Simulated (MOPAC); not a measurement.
# AM1 run of [C3H7]+ (SMILES C[CH+]C)

We compute a structure relaxation of [C3H7]+. 

Program for the calculation: MOPAC 23.2.5.

8 further runs of the same task are left out: 3 that didn't finish, 5 set aside as unsound or not needed.

### 1 The molecule

[C3H7]+ has 10 atoms, charge +1, and is taken as a singlet. As SMILES, `C[CH+]C`. All atoms were displaced at random from a relaxed shape. The run starts from this shape.

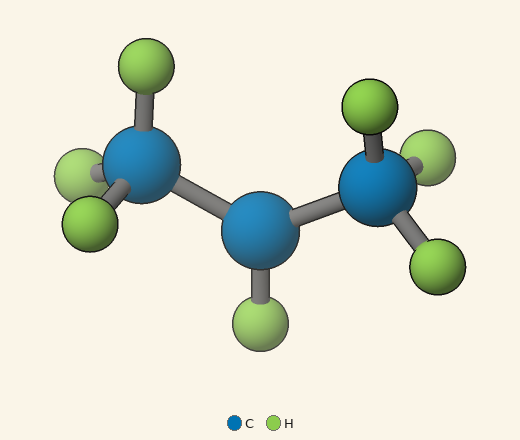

The structure, seen from a chosen angle (carbon blue, hydrogen green).

### 2 A structure relaxation at AM1

Contents of c3h7.mop:

```
AM1 BONDS EF CYCLES=300 GNORM=0.01 CHARGE=1 GRADIENTS DISP AUX(PRECISION=6) T=10M THREADS=1
C3H7, AM1
C[CH+]C
C     -0.831086     0.869383    -0.450671
C      0.166813    -0.147264    -0.416948
C      0.694342    -0.765202     0.765141
H     -1.705107     0.276513    -0.792386
H     -0.674128     1.593362    -1.283313
H     -1.058833     1.313934     0.506826
H      0.572193    -0.512168    -1.391964
H      0.941623    -1.813338     0.648819
H      0.165785    -0.527220     1.701461
H      1.710303    -0.297437     0.800626
```

Launch:

```bash
$ mopac c3h7.mop
```

c3h7.out:

```text
MOPAC v23.2.5
AM1 CALCULATION RESULTS
[...]
 *  GNORM      - EXIT WHEN GRADIENT NORM DROPS BELOW 0.010
[...]
           Empirical Formula: C3 H7  =    10 atoms
      MOLECULAR POINT GROUP   :   C2
[...]
 CYCLE:     1 TIME:   0.000 TIME LEFT: 10.00M  GRAD.:    83.826 HEAT:  197.0637
[...]
 CYCLE:    69 TIME:   0.008 TIME LEFT: 10.00M  GRAD.:     0.067 HEAT:  191.8302
[...]
     SCF FIELD WAS ACHIEVED
[...]
                              SUM =        191.83016 KCAL/MOL = FINAL HEAT OF FORMATION
          TOTAL ENERGY            =       -471.95080 EV
          ELECTRONIC ENERGY       =      -1491.31829 EV
          CORE-CORE REPULSION     =       1019.36749 EV
          COSMO AREA              =         94.10 SQUARE ANGSTROMS
          COSMO VOLUME            =         76.27 CUBIC ANGSTROMS
          GRADIENT NORM           =          0.06658          =       0.02106 PER ATOM
          IONIZATION POTENTIAL    =         18.372031 EV
          HOMO LUMO ENERGIES (EV) =        -18.372 -7.518
          NO. OF FILLED LEVELS    =          9
          MOLECULAR WEIGHT        =         43.0883         POINT GROUP:  C2v
[...]
                             CARTESIAN COORDINATES
   1    C       -0.873885784     0.812322461    -0.457105643
   2    C        0.178890524    -0.165182672    -0.441100195
   3    C        0.748688957    -0.707258323     0.761254026
   4    H       -1.792585104     0.371461925    -0.962731364
   5    H       -0.594246917     1.691980083    -1.115733987
   6    H       -1.174358854     1.189537403     0.555391206
   7    H        0.577245015    -0.524135650    -1.419214818
   8    H        0.755974530    -1.840510309     0.726645037
   9    H        0.248544310    -0.369177815     1.706401035
  10    H        1.849708679    -0.426701611     0.818318249
           Empirical Formula: C3 H7  =    10 atoms
[...]
              NET ATOMIC CHARGES AND DIPOLE CONTRIBUTIONS
  ATOM NO.   TYPE          CHARGE      No. of ELECS.   s-Pop       p-Pop
    1          C          -0.335467        4.3355     1.23388     3.10159
    2          C           0.305310        3.6947     1.30131     2.39338
    3          C          -0.335433        4.3354     1.23388     3.10155
    4          H           0.218820        0.7812     0.78118
    5          H           0.207831        0.7922     0.79217
    6          H           0.165010        0.8350     0.83499
    7          H           0.182303        0.8177     0.81770
    8          H           0.207563        0.7924     0.79244
    9          H           0.165022        0.8350     0.83498
   10          H           0.219040        0.7810     0.78096
 DIPOLE           X         Y         Z       TOTAL
 POINT-CHG.     0.401    -0.355    -0.978     1.115
 HYBRID         0.040    -0.036    -0.099     0.112
 SUM            0.441    -0.390    -1.077     1.228
[...]
 * JOB ENDED NORMALLY *
[...]
```

Wall time 0.12 s (1 thread of Arm Neoverse V1, shared host).

Step by step:

```tsv
step	energy from the first frame kept (eV)	largest force (eV/Å)
0	0.0000	1.6350
3	-0.1627	0.7407
6	-0.2065	0.5191
9	-0.2193	0.2949
12	-0.2229	0.1036
15	-0.2239	0.0310
18	-0.2242	0.0162
21	-0.2243	0.0120
24	-0.2246	0.0318
27	-0.2253	0.0480
30	-0.2260	0.0405
33	-0.2265	0.0156
36	-0.2267	0.0080
39	-0.2267	0.0028
42	-0.2268	0.0033
45	-0.2268	0.0477
48	-0.2265	0.0973
51	-0.2269	0.0071
54	-0.2267	0.0735
57	-0.2269	0.0029
60	-0.2269	0.0024
63	-0.2269	0.0178
66	-0.2269	0.0063
68	-0.2269	0.0014
```

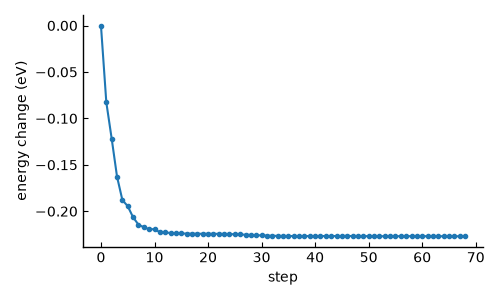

Energy along the run.

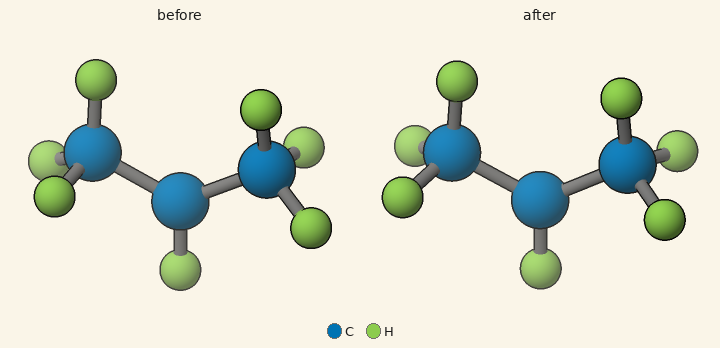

Before and after, at one scale.

After the run. Bond lengths: C1–C2 1.437 Å, C2–C3 1.437 Å, C1–H4 1.138 Å, C1–H5 1.134 Å, C1–H6 1.121 Å, C2–H7 1.115 Å, C3–H8 1.134 Å, C3–H9 1.121 Å, C3–H10 1.138 Å. Some angles: C1–C2–C3 123.8°, C1–C2–H7 118.1°, C3–C2–H7 118.1°, C2–C1–H4 109.5°, C2–C1–H5 110.7°, C2–C1–H6 114.5°, C2–C3–H8 110.7°, C2–C3–H9 114.5°, C2–C3–H10 109.4°, H4–C1–H5 104.0°.

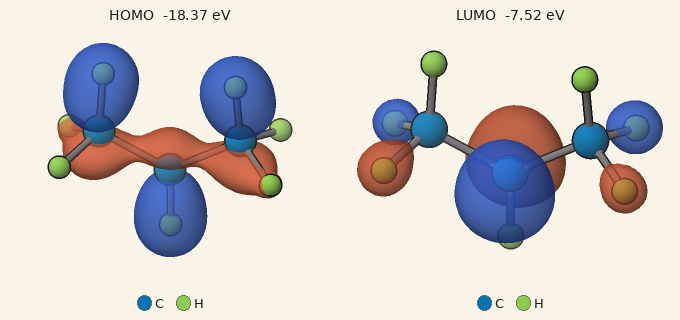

Frontier orbitals of this run, surfaces at ±0.2 Å^-3/2.

### 3 What came out

Level: AM1.

| quantity | value |
| --- | --- |
| total energy at the end | -17.34387 Eh |
| HOMO energy | -18.37 eV |
| LUMO energy | -7.52 eV |
| HOMO–LUMO gap | 10.85 eV |
| heat of formation | 191.8 kcal/mol |

At the final geometry: Bond lengths: C1–C2 1.437 Å, C2–C3 1.437 Å, C1–H4 1.138 Å, C1–H5 1.134 Å, C1–H6 1.121 Å, C2–H7 1.115 Å, C3–H8 1.134 Å, C3–H9 1.121 Å, C3–H10 1.138 Å. Some angles: C1–C2–C3 123.8°, C1–C2–H7 118.1°, C3–C2–H7 118.1°, C2–C1–H4 109.5°, C2–C1–H5 110.7°, C2–C1–H6 114.5°, C2–C3–H8 110.7°, C2–C3–H9 114.5°, C2–C3–H10 109.4°, H4–C1–H5 104.0°. The optimisation took 68 steps and changed the energy by -0.227 eV.
